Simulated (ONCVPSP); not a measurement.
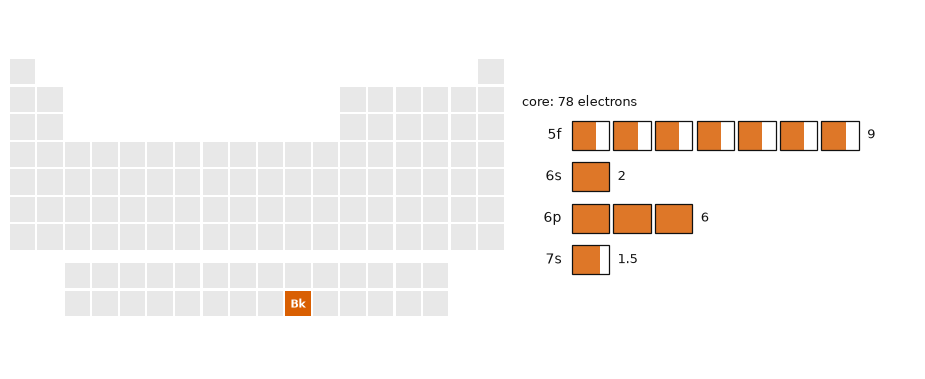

*Left, the place of berkelium in the periodic table; right, the valence shells of the reference configuration: a box for each of the 2l + 1 orbitals, shaded by the share of the shell that is filled, with the electron count at the right.*

## Run report: Bk, pseudopotential generation

- system: berkelium (Bk, Z = 97), core [Xe] 4f14 5d10, reference valence 5f9 6s2 6p6 7s1.5 (an ion of charge +0.5), valence charge 19.
- method: ONCV potential, LDA (Perdew-Wang 92), fully relativistic, made with ONCVPSP 4.0.1

**Input**
```
# ATOM AND REFERENCE CONFIGURATION
# atsym  z   nc   nv     iexc    psfile
  Bk 97.00   13    4  -001012      upf
#
#   n    l    f
    1    0    2.00
    2    0    2.00
    2    1    6.00
    3    0    2.00
    3    1    6.00
    3    2   10.00
    4    0    2.00
    4    1    6.00
    4    2   10.00
    4    3   14.00
    5    0    2.00
    5    1    6.00
    5    2   10.00
    5    3    9.00
    6    0    2.00
    6    1    6.00
    7    0    1.50
#
# PSEUDOPOTENTIAL AND OPTIMIZATION
# lmax
    3
#
#   l,   rc,      ep,       ncon, nbas, qcut
    0    1.80    0.00    4    7    8.00
    1    2.35    0.00    5   10    7.10
    2    2.30    0.18    4    8    4.90
    3    1.35    0.00    4    8   12.50
#
# LOCAL POTENTIAL
# lloc, lpopt,  rc(5),   dvloc0
    3    5    1.35    0.00
#
# VANDERBILT-KLEINMAN-BYLANDER PROJECTORs
# l, nproj, debl
    0    2    1.20
    1    2    3.30
    2    1    3.60
    3    0    1.40
#
# MODEL CORE CHARGE
# icmod, fcfact, rcfact
    3    3.25    1.05
#
# LOG DERIVATIVE ANALYSIS
# epsh1, epsh2, depsh
   -4.00    5.00    0.02
#
# OUTPUT GRID
# rlmax, drl
    6.00    0.01
#
# TEST CONFIGURATIONS
# ncnf
    4
# nvcnf
#   n    l    f
    4
    5    3    9.00
    6    0    2.00
    6    1    6.00
    7    0    2.00
#
    4
    5    3    9.00
    6    0    2.00
    6    1    6.00
    7    0    1.00
#
    4
    5    3    9.00
    6    0    2.00
    6    1    6.00
    7    0    0.00
#
    5
    5    3    9.00
    6    0    2.00
    6    1    6.00
    7    0    1.00
    7    1    1.00
#
```

Hardware: 1 CPU thread, shared host.

Launched with:
```bash
oncvpspr.x < Bk.dat > Bk.out
```

**Output (extracts)**
```
ONCVPSP  (Optimized Norm-Conservinng Vanderbilt PSeudopotential)
relativistic version 4.0.1

#   n    l    f        energy (Ha)
    1    0    2.00    -4.8478661D+03
    2    0    2.00    -9.2411523D+02
    2    1    6.00    -7.0876525D+02    -8.9241463D+02
    3    0    2.00    -2.3720737D+02
    3    1    6.00    -1.7993087D+02    -2.2283627D+02
    3    2   10.00    -1.4929780D+02    -1.5772216D+02
    4    0    2.00    -6.2296356D+01
    4    1    6.00    -4.4242640D+01    -5.5735588D+01
    4    2   10.00    -3.1901059D+01    -3.3971078D+01
    4    3   14.00    -1.7794025D+01    -1.8357358D+01
    5    0    2.00    -1.4224081D+01
    5    1    6.00    -8.6635110D+00    -1.1573600D+01
    5    2   10.00    -4.3824584D+00    -4.8145157D+00
    5    3    9.00    -2.2563313D-01    -2.7925826D-01
    6    0    2.00    -2.1163004D+00
    6    1    6.00    -8.9377261D-01    -1.3422332D+00
    7    0    1.50    -2.4894098D-01

Reference configufation results
  iterations    29
  all-electron total energy (Ha)   -3.22131684D+04

Begin loop to  construct optimized pseudo wave functions
and semi-local pseudopoentials for all angular momenta

Calculating optimized projector #   1

 for l=   0

    Fraction of norm inside rc  0.867344
    Optimizing pswf for qcut=   8.01 a_B^-1,  ecut=  32.08 Ha
    Residual kinetic energy error=  2.41D-07 Ha
 ERROR pspot:  first pseudo wave function has node,          program will stop
 ERROR pspot: try changing psp parameters for this l
```

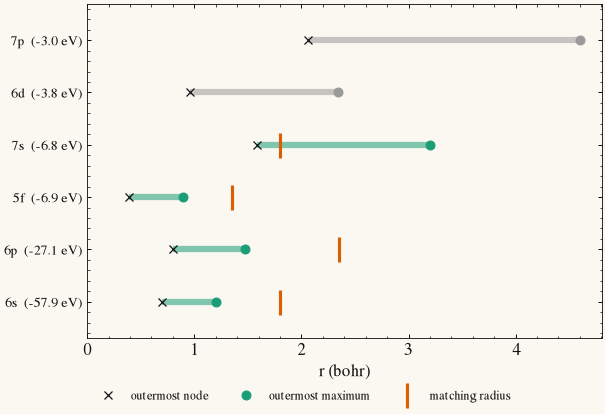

*Outer shells of the all-electron reference atom: each bar runs from the outermost node (or the nucleus) to the outermost maximum of u(r); the tick is the radius chosen for the pseudo-wave. Shells without a tick have no pseudo-wave of their own. Levels, nodes and maxima are from ld1.x, scalar-relativistic.*

- Radii against the shells: 6s: 1.80 bohr, outside the maximum; 6p: 2.35 bohr, outside the maximum; 5f: 1.35 bohr, outside the maximum; 7s: 1.80 bohr, between node and maximum.

**What the run reported**

- outcome: ended with an error

**What went wrong**

The generator stopped with the message “ERROR pspot: first pseudo wave function has node, program will stop”. In words: the optimised pseudo-wave of the first projector has a node, so the radial equation cannot be inverted for a potential. It was at work on the s channel when it stopped.

Timing: the ONCVPSP run behind this lasted 0.35 s of wall time on one thread (processor not recorded).
